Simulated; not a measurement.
The Am⁸⁸⁺ ion; electrons: [He] 2s2 2p3 (high spin). Method: scalar-relativistic Kohn-Sham, r2SCAN, spin-polarised, spherical densities, finite nucleus; computed with the in-house radial solver.

```
Z 95
configuration [He] 2s2 2p3 3s0 3p0
relativity scalar-relativistic
functional r2scan,r2scan
spin polarised
nucleus finite rms 5.9048 fm
c 137.035999084
```

Wanted: the radial probability densities P² of 1s up, 2s up and 2p up, each times its occupation.

1s up: outer maximum at 0.00765 bohr, ⟨r⟩ = 0.0130 bohr, 0 nodes, eigenvalue −136.6 keV; 2p up: outer maximum at 0.0387 bohr, ⟨r⟩ = 0.0496 bohr, 0 nodes, eigenvalue −29.59 keV; 2s up: outer maximum at 0.0453 bohr, ⟨r⟩ = 0.0533 bohr, 1 node, eigenvalue −33.75 keV.

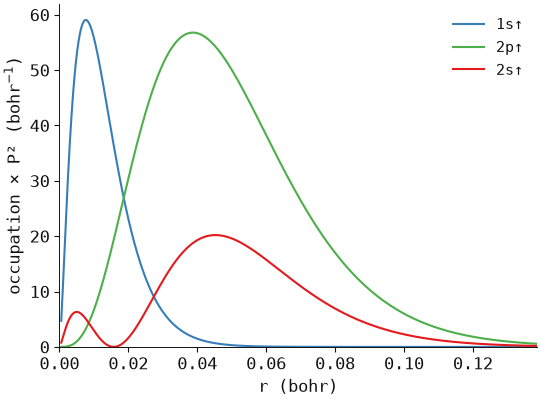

Timing: the run behind this took 0.1 s on one thread (processor not recorded).
